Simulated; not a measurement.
**Bi2O: from a guess to a relaxed structure**

Where does this trial cell of Bi2O go when cell and atoms are let free?

Program: an electronic-structure code. Level of theory: DFT PBE, scalar-relativistic, plane waves, PAW. These are calculated values, not measurements.

### 1 Starting point

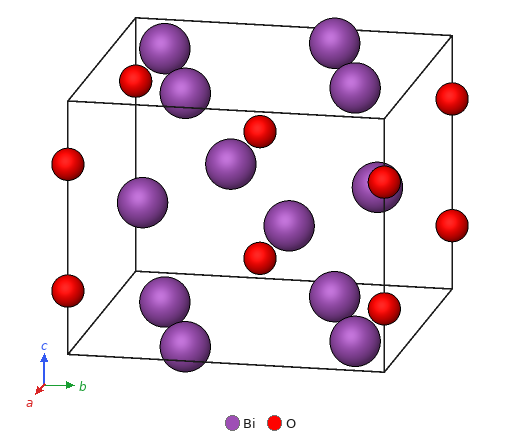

The starting structure, seen slightly off an axis (bismuth purple, oxygen red). Atoms on the faces are drawn again on the opposite ones. The cell drawn here is the conventional one.

Coordinates:

```xyz
6
Lattice="-3.8113 3.8113 3.0935 3.8113 -3.8113 3.0935 3.8113 3.8113 -3.0935" Properties=species:S:1:pos:R:3 pbc="T T T"
Bi    1.2509    5.0622    0.0000
Bi    2.5604    1.2509    0.0000
Bi    2.5604   -1.2509    3.0935
Bi    1.2509    2.5604    3.0935
O     0.0000    0.0000    1.5467
O     0.0000    0.0000    4.6402
```

The cell is invented: species swapped into a database cell of Zr2Ni (I4/mcm, No. 140), with Bi on the Zr sites and O on the Ni sites. Its size is a rough estimate.

### 2 A first look at the guess

input.yaml reads:

```yaml
crystal:
  lattice:
    - [-3.81129946, 3.81129946, 3.09345336]
    - [3.81129946, -3.81129946, 3.09345336]
    - [3.81129946, 3.81129946, -3.09345336]
  atoms:
    - { symbol: Bi, position: [0.66409999, 0.16409999, 0.82819998] }
    - { symbol: Bi, position: [0.16409999, 0.33590001, 0.5] }
    - { symbol: Bi, position: [0.33590001, 0.83590001, 0.17180002] }
    - { symbol: Bi, position: [0.83590001, 0.66409999, 0.5] }
    - { symbol: O, position: [0.25, 0.25, 0.0] }
    - { symbol: O, position: [0.75, 0.75, 0.0] }
basis:
  ecutwfc: 420
kpoints:
  mp_grid: { grid: [4, 4, 4] }
hamiltonian:
  xc: pbe
scf:
  occupations: { method: gaussian, width: 0.1 }
  lower_state_search: "off"
output:
  forces: true
  stress: true
  eigenvalues: true
```

Launch:

```sh
> dft run input.yaml --threads 1 --pin off --max-ram 2560MiB --backend cpu --events-out ev --progress --plain --runs-dir out
```

Output, cut to the lines that bear on the results:

```text
Warning: RAYON_NUM_THREADS=1 ignored (pool sized by the plan → 1); use --threads N
[...]
Pseudopotentials: kind: paw
Pseudopotential: Bi, paw, valence charge 15, recommended cutoff 420 eV (normal), Bi.paw
Pseudopotential: O, paw, valence charge 6, recommended cutoff 420 eV (normal), O.paw
Functional definition: PBE
[...]
Crystal: 6 atoms, lattice volume = 179.742 Å³
Basis set: ecut = 420 eV, 3535 PW (Γ), exchange–correlation on 90×90×90 points (8 copies of the dense FFT grid, shifted against one another)
Bands: 44, of which v1, the nominal top of the filled ones, is band 36 counted from 1 (35 counted from 0)
Symmetry: 16 space group operations
Space group: I4/mcm (ITA 140), of the structure as read, at distance tolerance 5.6e-5 Å
[...]
SCF converged after 8 iterations
Free energy (F): -50713.054871 eV
[...]
E sigma→0 (E₀):  -50713.037699 eV
Entropy (-TS):   -0.034344 eV (-5.724 meV/atom)
Fermi energy:    7.327044 eV
[...]
--- Forces (eV/Å), atoms counted from 1 ---
  atom   1  Bi     0.28919625     0.28919625     0.00000000
  atom   2  Bi    -0.28919625     0.28919625     0.00000000
  atom   3  Bi    -0.28919625    -0.28919625     0.00000000
  atom   4  Bi     0.28919625    -0.28919625     0.00000000
  atom   5  O      0.00000000     0.00000000     0.00000000
  atom   6  O     -0.00000000     0.00000000     0.00000000
[...]
--- Stress (GPa, compression-positive) ---
      -13.553533      -0.000000       0.000000
       -0.000000     -13.553533      -0.000000
       -0.000000      -0.000000      -7.733908
  P = ⅓ Tr σ = -11.6137 GPa (-116.137 kbar)
--- Band table (eV; the first three rows and the last of 13) ---
[...]
```

Run time: 9 s. Hardware: 1 thread of Intel Xeon at 2.70GHz, shared host; peak memory 0.46 GiB.

The probe gives pressure -11.6 GPa, largest force 0.41 eV/Å, gap on this mesh none (metal). A guess like this is first relaxed loosely on the coarse mesh.

[end of part 1 of 4]
